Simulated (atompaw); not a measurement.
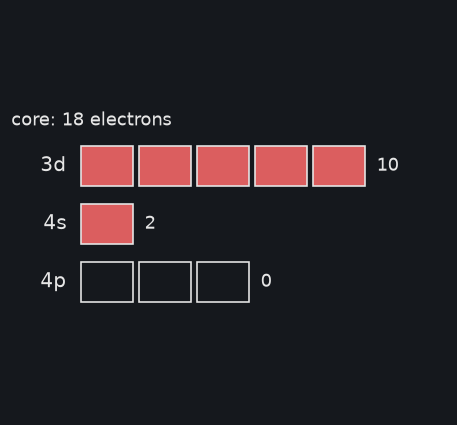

*The valence shells of the reference configuration: a box for each of the 2l + 1 orbitals, shaded by the share of the shell that is filled, with the electron count at the right.*

**Zn: pseudopotential generation**

Zinc (Zn, Z = 30), core [Ar], reference valence 3d10 4s2 4p0, valence charge 12. Computed at this level: PAW (atompaw) potential, PBEsol, scalar-relativistic, made with atompaw 4.2.0.5.

### Input file
```
Zn 30
GGA-PBESOL scalarrelativistic loggrid 1500 logderivrange -3 5 201
4 4 3 0 0 0
4 1 0
0 0 0
c
c
c
v
c
c
v
v
2
3.00 2.40 2.50 2.65
y
0.35
n
y
0.25
n
y
-0.62
n
custom rrkj vanderbiltortho sinc
3 0 troulliermartins
3.00
3.00
3.00
3.00
1.00
1.00
```

The lines that ask for output files, and the closing END, are left off the end of the input.

Hardware: 1 CPU thread, shared host.

Command:
```bash
atompaw < Zn.input > Zn.log
```

### Log
```
 Completed calculations for Zn (AE)

 Exchange-correlation type: GGA, Perdew-Burke-Ernzerhof modified (PBEsol)

 Radial integration grid is logarithmic
 r0 =   2.7940573E-04 h =   8.3821719E-03   n =      1500 rmax =   8.0000000E+01

 Scalar relativistic calculation

 AEatom converged in  44 iterations
   nz     =  30.00
   delta  =       1.273153613608E-17

 All Electron Orbital energies:
  n  l      occupancy      energy
  1  0      2.0000000E+00 -6.9950447E+02
  2  0      2.0000000E+00 -8.5058369E+01
  3  0      2.0000000E+00 -9.4756721E+00
  4  0      2.0000000E+00 -4.4086323E-01
  2  1      6.0000000E+00 -7.3753320E+01
  3  1      6.0000000E+00 -6.1192042E+00
  4  1      0.0000000E+00 -7.9042663E-02
  3  2      1.0000000E+01 -7.4739598E-01

 Total energy
   Total                    :    -3589.20172691634025

 ---
 Completed calculations for Zn (SC)

 Exchange-correlation type: GGA, Perdew-Burke-Ernzerhof modified (PBEsol)

 Radial integration grid is logarithmic
 r0 =   2.7940573E-04 h =   8.3821719E-03   n =      1500 rmax =   8.0000000E+01

 Scalar relativistic calculation

 SCatom converged in   1 iterations
   nz     =  30.00
   delta  =       8.359347461020E-18

 Valence Electron Orbital energies:
  n  l      occupancy      energy
   4  0      2.0000000E+00 -4.4086323E-01
   4  1      0.0000000E+00 -7.9042663E-02
   3  2      1.0000000E+01 -7.4739598E-01

 Total energy
   Total                    :    -3589.20172691612333
   Valence                  :     -240.92330436241636

 PAW parameters:
       lmax =            2
         rc =    3.0177403361801325
        irc =         1109
   rc_shape =    2.4064825555216163
    rc_vloc =    2.5094956231593568
    rc_core =    2.6611632371611265
   Vloc: Norm-conserving Troullier-Martins with l= 3;e=   0.0000E+00
   Projector type: RRKJ pseudization + Vanderbilt ortho.
   Sinc^2 compensation charge shape zeroed at   2.4065E+00

 Number of basis functions     6
 No.   n  nodes  l      Energy         Cp coeff         Occ
  1    4    3    0   -0.4408632E+00  0.9069287E+02  0.2000000E+01
  2  999    4    0    0.3500000E+00  0.2627269E+00  0.0000000E+00
  3    4    2    1   -0.7904266E-01  0.1870503E+04  0.0000000E+00
  4  999    3    1    0.2500000E+00  0.1968516E+03  0.0000000E+00
  5    3    0    2   -0.7473960E+00  0.4441693E+04  0.1000000E+02
  6  999    1    2   -0.6200000E+00  0.7957442E+03  0.0000000E+00

 Eigenvalues of overlap operator (in the basis of projectors):
    1        2.78952568E-03
    2        5.04641412E-01
    3        5.22508380E-01
    4        1.92910060E+01
    5        4.21456654E+02
    6        6.03326754E+04

 Orbital leakage outside PAW augmentation regions
   orb  is_core?  %out_of_sphere
   1 0    T           0.00
   2 0    T           0.00
   3 0    T           0.00
   4 0    F          30.60
   2 1    T          -0.00
   3 1    T           0.00
   4 1    F          69.63
   3 2    F           0.72

 Summary of PAW energies
   Total valence energy     :   -240.92330582240885
   Smooth energy            :     66.43610147332588
   One center               :   -307.35940729573474
   Smooth kinetic           :     94.44813994955895
   Vloc energy              :    -17.14569186928106
   Smooth exch-corr         :    -12.03903150823386
   One-center xc            :   -128.09555515947071
```

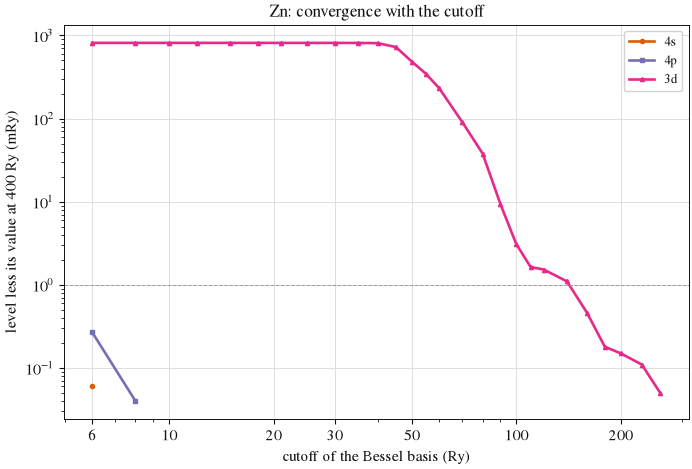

*The pseudo-atom Hamiltonian at the reference potential is diagonalised in spherical Bessel functions (20 bohr box) up to the cutoff. Curves: distance of each valence level from its value at 400 Ry.*

- Hardest occupied shell: 3d: its level needs 160 Ry to come within 1 mRy, against 6 Ry or less for 4s.
- Cutoffs from which each level stays within 1 mRy: 4s: 6 Ry or less; 4p: 6 Ry or less; 3d: 160 Ry.
- Cutoffs for 10 and 1 mRy in the occupation-weighted sum of levels: 160 Ry and 260 Ry, on the ladder of cutoffs that was run.

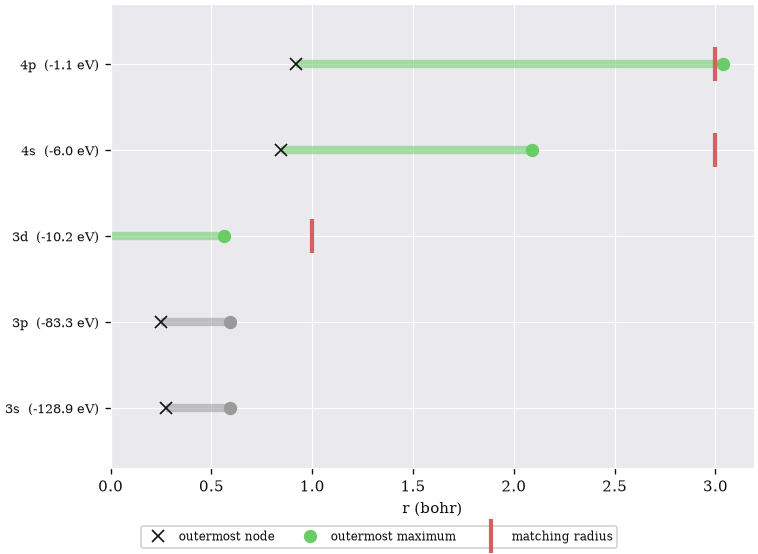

*Outer shells of the all-electron reference atom: each bar runs from the outermost node (or the nucleus) to the outermost maximum of u(r); the tick is the radius chosen for the pseudo-wave. Shells without a tick have no pseudo-wave of their own. Levels, nodes and maxima are from ld1.x, scalar-relativistic.*

- Radii against the shells: 3d: 1.00 bohr, outside the maximum; 4s: 3.00 bohr, outside the maximum; 4p: 3.00 bohr, between node and maximum.

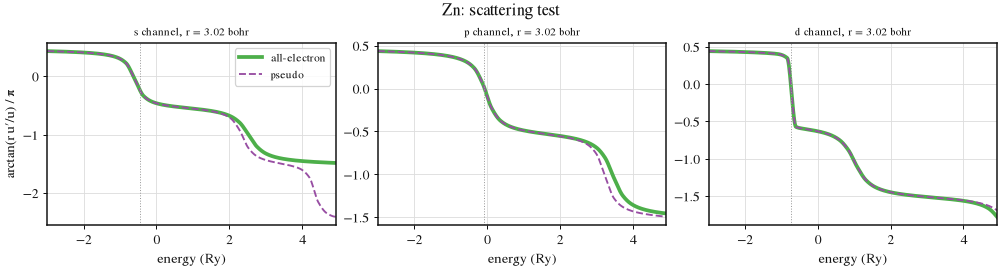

*Unwrapped phase arctan(r u′/u) in units of π against energy, all-electron (solid) and pseudo (dashed); the pseudo phase is matched to the all-electron one at the reference energy. Here u = r R(r). A near-vertical step is a level narrower than the spacing of the points behind the curves. The dotted line marks the reference energy of the channel.*

- Range over which the phases agree within 0.05 rad: s: up to about 1.9 Ry; p: up to about 2.6 Ry; d: up to about 4.4 Ry.
- Ghost states: Going away from the reference energies, the phases part by more than π/2 in: s at about 4.3 Ry (above its reference energy, pseudo phase lower). Such a step is either a state that only one of the two atoms has or an ordinary level shifted in energy. The separate test gives: no ghost state below the valence levels in the s, p, d, f channels.

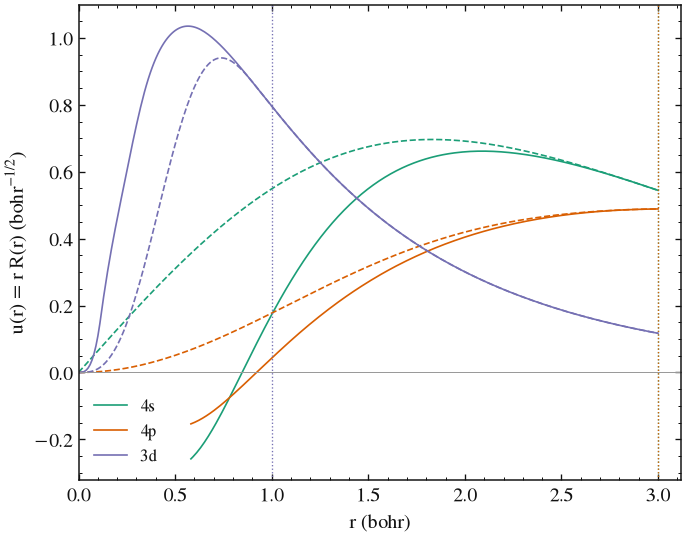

*Partial waves u(r) = r R(r), all-electron (solid) and pseudo (dashed). Dotted lines mark the matching radii. The innermost oscillations of some all-electron curves aren't drawn.*

Pseudo-waves: 4s has no node; 4p has no node; 3d has no node.

### Results in brief

- outcome: generated
- cutoffs needed: 160 Ry and 260 Ry (the cutoffs, on a coarse ladder, from which the occupation-weighted sum of valence levels, in a spherical-Bessel basis at the reference potential, stays within 10 and 1 mRy of its value at 400 Ry); ghost states and empty shells don't enter this sum
- ghost test: no ghost state below the valence levels in the s, p, d, f channels (spherical-Bessel basis up to 400 Ry, 20 bohr box)
- lowest eigenvalue of the overlap operator S in a Bessel basis (separate test): 0.37 (s channel)
- overlap eigenvalues printed by atompaw (projector basis): 0.00279, 0.505, 0.523, 19.3, 421, 6.03e+04
- share of each valence orbital outside the PAW sphere: 4s 31 %, 4p 70 %, 3d 1 %
- range over which the phases arctan(r u′/u) at the test radius agree within 0.05 rad (a looser test near the poles than one of phase shifts): s: up to about 1.9 Ry; p: up to about 2.6 Ry; d: up to about 4.4 Ry
- valence energy, all-electron and PAW: −240.9233 and −240.9233 Ry
- wall time: 5.5 s
